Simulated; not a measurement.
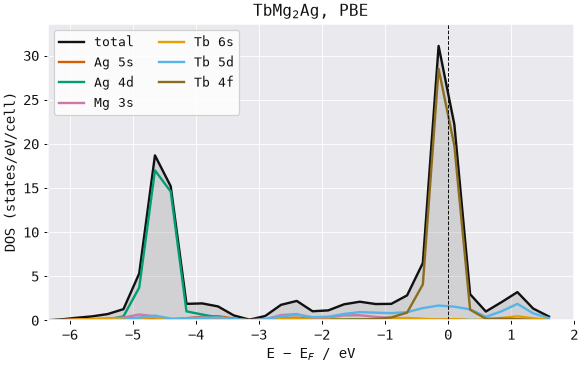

Density of states of TbMg₂Ag (defect cell), 4 atoms in the cell. DFT with PBE, PAW plane waves, no spin polarisation, 5×4×5 k mesh, 420 eV cutoff, Fermi-Dirac smearing of 0.015 eV. Energies are counted from the Fermi level. The partial curves are projected on Löwdin-orthogonalised atomic shells.

It is a metal. The density of states at the Fermi level isn't well fixed here: it changes fast, and within 0.3 eV it runs from 6.8 to 31 per eV and cell. Over the range shown, the centre of the Ag 4d weight lies 4.4 eV below the Fermi level, and the shell is essentially full. The tallest peak in the window is at −0.2 eV; by projected weight it is Tb 4f almost alone.

The open f shell carries no moment in this run, so this isn't likely the ground state. This magnetic state lies 1348 meV an atom above the lowest one found. The atoms aren't at rest in this cell (largest force 0.9 eV/Å), so the relaxed material can differ. Spin-orbit coupling is left out, which matters for Tb.

The run behind this (4 atoms in its input) took 96 s on one thread (processor not recorded). The program was a development build.
